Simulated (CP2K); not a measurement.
# BH (SMILES [BH]) at B3LYP/6-31G(d) (spherical functions)

Aim: the vertical electron affinity of BH at B3LYP/6-31G* (spherical functions), from 2 runs. 

The results are computed with CP2K 2026.2.

1 further run of the same task is left out (set aside as unsound or not needed).

## 1. Starting point

BH: 2 atoms, total charge 0, spin state singlet. As SMILES, `[BH]`. The bond length is the measured one.

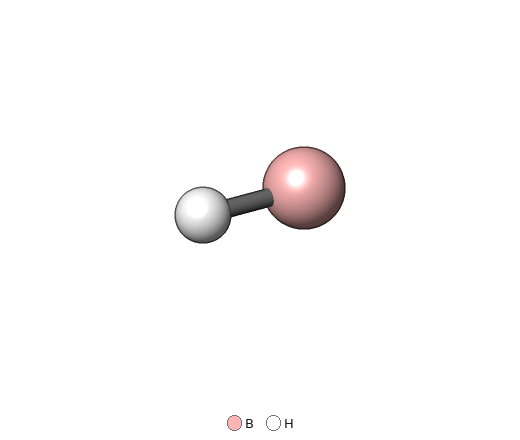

Viewed from a chosen angle; boron pink, hydrogen white.

## 2. A single-point energy at B3LYP/6-31G(d) (spherical functions)

File qs.inp:

```
&GLOBAL
  PROJECT qs
  RUN_TYPE ENERGY
  PRINT_LEVEL MEDIUM
&END
&FORCE_EVAL
  METHOD Quickstep
  &DFT
    BASIS_SET_FILE_NAME ./6_31gs.basis
    POTENTIAL_FILE_NAME POTENTIAL
    &QS
      METHOD GAPW
      EPS_DEFAULT 1.0E-10
    &END
    &MGRID
      CUTOFF 280
      REL_CUTOFF 50
      NGRIDS 4
    &END
    &POISSON
      PERIODIC NONE
      POISSON_SOLVER WAVELET
    &END
    &SCF
      SCF_GUESS ATOMIC
      EPS_SCF 1.0E-07
      MAX_SCF 150
      ADDED_MOS 3
      &DIAGONALIZATION
        ALGORITHM STANDARD
      &END
      &MIXING
        METHOD DIRECT_P_MIXING
        ALPHA 0.4
      &END
    &END
    &XC
      &XC_FUNCTIONAL
        &HYB_GGA_XC_B3LYP
        &END
      &END
      # exact exchange
      &HF
        FRACTION 0.2
        &SCREENING
          EPS_SCHWARZ 1.0E-10
        &END
        &MEMORY
          MAX_MEMORY 1050
        &END
      &END
    &END
    &PRINT
      &MOMENTS
        PERIODIC F
        REFERENCE COM
        MAX_MOMENT 1
      &END
      &MO ON
        ENERGIES T
        OCCUPATION_NUMBERS T
        NDIGITS 6
        &EACH
          QS_SCF 0
        &END
        ADD_LAST NUMERIC
      &END
      &LOWDIN ON
      &END
      &HIRSHFELD OFF
      &END
    &END
  &END
  &SUBSYS
    # box in angstrom
    &CELL
      ABC 11.2 11.2 11.2
      PERIODIC NONE
    &END
    &COORD
      B      5.600000     5.600000     4.983800
      H      5.600000     5.600000     6.216200
    &END
    &KIND B
      BASIS_SET 6-31Gs
      POTENTIAL ALL
      LEBEDEV_GRID 194
      RADIAL_GRID 100
    &END
    &KIND H
      BASIS_SET 6-31Gs
      POTENTIAL ALL
      LEBEDEV_GRID 194
      RADIAL_GRID 100
    &END
  &END
&END
```

Started as:

```sh
OMP_NUM_THREADS=1 cp2k.psmp qs.inp > qs.out
```

What it wrote:

```text
CP2K| version string:                                       CP2K version 2026.2
[...]
 GLOBAL| Method name                                                        CP2K
[...]
 GLOBAL| Run type                                                         ENERGY
[...]
 DFT| Spin restricted Kohn-Sham (RKS) calculation                            RKS
 DFT| Multiplicity                                                             1
[...]
 DFT| Charge                                                                   0
[...]
 FUNCTIONAL| HYB_GGA_XC_B3LYP:
[...]
 QS| Method:                                                                GAPW
[...]
 QS| Density cutoff [a.u.]:                                                140.0
[...]
 QS| Relative density cutoff [a.u.]:                                        25.0
[...]
                             - Atoms:                                          2
[...]
                             - Spherical basis functions:                     16
[...]
 Number of electrons:                                                          6
[...]
     1 P_Mix/Diag. 0.40E+00    2.0     0.35937496       -25.2161484268 -2.52E+01
[...]
    12 DIIS/Diag.  0.15E-07    1.4     0.00000002       -25.2873461468  3.20E-14
  *** SCF run converged in    12 steps ***
[...]
  Overlap energy of the core charge distribution:               0.00000234564938
  Self energy of the core charge distribution:                -17.66281176767632
  Core Hamiltonian energy:                                     -6.20634887247604
  Hartree energy:                                               8.70101361893851
  Exchange-correlation energy:                                 -1.16046998049103
  Hartree-Fock Exchange energy:                                -0.82957371562555
[...]
                     Mulliken Population Analysis
 #  Atom  Element  Kind  Atomic population                           Net charge
       1     B        1          4.955561                              0.044439
       2     H        2          1.044439                             -0.044439
 # Total charge                              6.000000                 -0.000000
[...]
  Dipole moment [Debye]
    X=  0.1401314E-10 Y=  0.1401695E-10 Z=  0.1319444E+01  Total=      1.3194441
 ENERGY| Total FORCE_EVAL ( QS ) energy [hartree]            -25.287346146752821
[...]
```

It took 19 s on 1 thread of Arm Neoverse V1, shared host; peak memory 0.77 GiB.

## 3. The doublet anion, same level

File molecule.xyz:

```xyz
2

B      0.000000     0.000000     0.000000
H      0.000000     0.000000     1.232400
```

File molecule.inp:

```
&GLOBAL
  PROJECT_NAME molecule
  RUN_TYPE ENERGY
  PRINT_LEVEL MEDIUM
&END GLOBAL

&FORCE_EVAL
  METHOD Quickstep
  &DFT
    BASIS_SET_FILE_NAME ./6_31gs.basis
    POTENTIAL_FILE_NAME POTENTIAL
    CHARGE -1
    MULTIPLICITY 2
    UKS T
    # Quickstep
    &QS
      METHOD GAPW
      EPS_DEFAULT 1.0E-10
    &END QS
    &MGRID
      CUTOFF 280
      REL_CUTOFF 50
      NGRIDS 4
    &END MGRID
    &POISSON
      PERIODIC NONE
      POISSON_SOLVER WAVELET
    &END POISSON
    &SCF
      SCF_GUESS ATOMIC
      EPS_SCF 1.0E-06
      MAX_SCF 30
      &OT
        MINIMIZER DIIS
        PRECONDITIONER FULL_SINGLE_INVERSE
      &END OT
      &OUTER_SCF
        EPS_SCF 1.0E-06
        MAX_SCF 5
      &END OUTER_SCF
    &END SCF
    # functional
    &XC
      &XC_FUNCTIONAL
        &HYB_GGA_XC_B3LYP
        &END HYB_GGA_XC_B3LYP
      &END XC_FUNCTIONAL
      &HF
        FRACTION 0.2
        &SCREENING
          EPS_SCHWARZ 1.0E-10
        &END SCREENING
        &MEMORY
          MAX_MEMORY 1050
        &END MEMORY
      &END HF
    &END XC
    # extra output
    &PRINT
      &MOMENTS
        PERIODIC F
        REFERENCE COM
        MAX_MOMENT 1
      &END MOMENTS
      &MO_CUBES
        NLUMO 3
        NHOMO -1
        WRITE_CUBE F
      &END MO_CUBES
      &LOWDIN ON
      &END LOWDIN
      &HIRSHFELD OFF
      &END HIRSHFELD
    &END PRINT
  &END DFT
  &SUBSYS
    # box in angstrom
    &CELL
      ABC 11.2 11.2 11.2
      PERIODIC NONE
    &END CELL
    &TOPOLOGY
      COORD_FILE_NAME molecule.xyz
      COORD_FILE_FORMAT XYZ
      &CENTER_COORDINATES
      &END CENTER_COORDINATES
    &END TOPOLOGY
    &KIND B
      BASIS_SET 6-31Gs
      POTENTIAL ALL
      LEBEDEV_GRID 194
      RADIAL_GRID 100
    &END KIND
    &KIND H
      BASIS_SET 6-31Gs
      POTENTIAL ALL
      LEBEDEV_GRID 194
      RADIAL_GRID 100
    &END KIND
  &END SUBSYS
&END FORCE_EVAL
```

Started as:

```sh
OMP_NUM_THREADS=1 cp2k.psmp -i molecule.inp > molecule.out 2>&1
```

What it wrote:

```text
CP2K| version string:                                       CP2K version 2026.2
[...]
 GLOBAL| Method name                                                        CP2K
[...]
 GLOBAL| Run type                                                         ENERGY
[...]
 DFT| Spin unrestricted (spin-polarized) Kohn-Sham calculation               UKS
 DFT| Multiplicity                                                             2
[...]
 DFT| Charge                                                                  -1
[...]
 FUNCTIONAL| HYB_GGA_XC_B3LYP:
[...]
 QS| Method:                                                                GAPW
[...]
 QS| Density cutoff [a.u.]:                                                140.0
[...]
 QS| Relative density cutoff [a.u.]:                                        25.0
[...]
                             - Atoms:                                          2
[...]
                             - Spherical basis functions:                     16
[...]
 Number of electrons:                                                          4
[...]
     1 OT DIIS     0.80E-01    2.9     0.61098082       -24.6090698001 -2.46E+01
[...]
     3 OT DIIS     0.80E-01    2.4     0.00000084       -25.2493416741 -1.58E-11
  *** SCF run converged in     3 steps ***
[...]
  Overlap energy of the core charge distribution:               0.00000234564938
  Self energy of the core charge distribution:                -17.66281176767632
  Core Hamiltonian energy:                                     -5.92751143807781
  Hartree energy:                                               8.69455283127315
  Exchange-correlation energy:                                 -1.37990761939877
  Hartree-Fock Exchange energy:                                -0.87921047142519
[...]
                     Mulliken Population Analysis
 #  Atom  Element  Kind  Atomic population (alpha,beta) Net charge  Spin moment
       1     B        1         3.406493     2.366423    -0.772916     1.040070
       2     H        2         0.593507     0.633577    -0.227084    -0.040070
 # Total charge and spin        4.000000     3.000000    -1.000000     1.000000
[...]
  Dipole moment [Debye]
    X=  0.4134944E-04 Y=  0.2328060E-04 Z=  0.1293408E+01  Total=      1.2934082
[...]
 HOMO - LUMO gap [eV] :    3.724175
 ENERGY| Total FORCE_EVAL ( QS ) energy [hartree]            -25.249341674062126
[...]
```

Run time: 4.9 min. Hardware: 1 thread of Arm Neoverse V1, shared host; peak memory 0.96 GiB.

## 4. What came out

Level: B3LYP/6-31G* (spherical functions).

| quantity | value |
| --- | --- |
| singlet BH: total energy | -25.28735 Eh |
| singlet BH: dipole moment | 1.32 D |
| singlet BH: HOMO energy | -6.07 eV |
| singlet BH: LUMO energy | -2.03 eV |
| singlet BH: HOMO–LUMO gap | 4.04 eV |
| doublet anion: total energy | -25.24934 Eh |
| doublet anion: HOMO energy (highest over α and β) | 4.22 eV |
| doublet anion: LUMO energy (lowest over α and β) | 6.40 eV |
| doublet anion: ⟨S²⟩ | 0.753 |
| vertical electron affinity (to the doublet anion) | -1.034 eV |

The anion lies 1.03 eV (100 kJ/mol) above the neutral: the electron isn't bound at this level, and such a value depends on the basis. Without diffuse functions anions come out too high. The HOMO (doublet anion) lies at positive energy, 4.22 eV; only total energies tell whether the electron is bound.
